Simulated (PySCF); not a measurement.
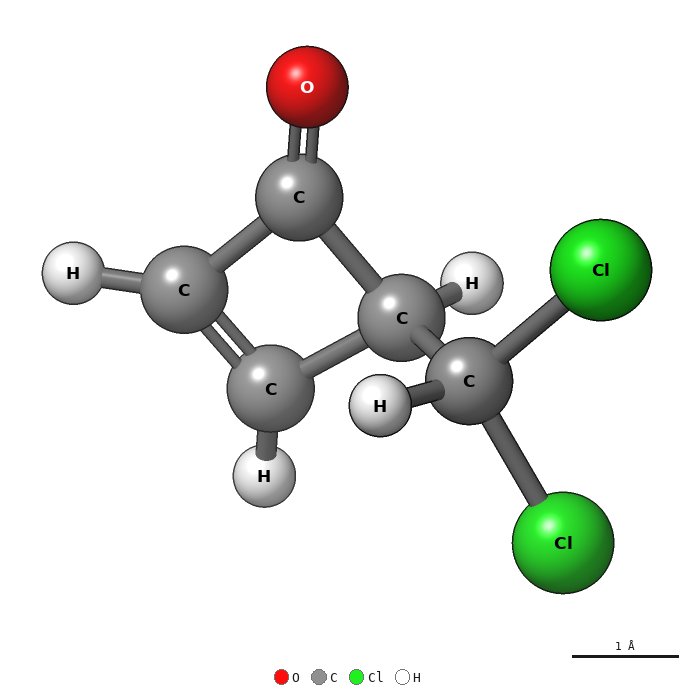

A ball-and-stick model of a molecule. Double and triple bonds are drawn as two and three sticks.

Geometry: a distorted geometry made from a computed GFN2-xTB structure, not a minimum.

What does the picture show?

Formula C5H4Cl2O. Its SMILES string is `O=C1C=C[C@@H]1C(Cl)Cl`. Independent rings (smallest set): 1 of 4 members. Among its groups: ketone, alkene, C–Cl bond. Coordination, clear cases only: 1 C trigonal planar; 1 C tetrahedral.

Run time: the PBE0/pcSseg-1 NMR shielding run behind this (12 atoms in its input) took 23 s of wall time on one thread of Intel Xeon Platinum 8488C, with a peak memory of 0.76 GiB. The host was shared with other jobs, which can slow a run.
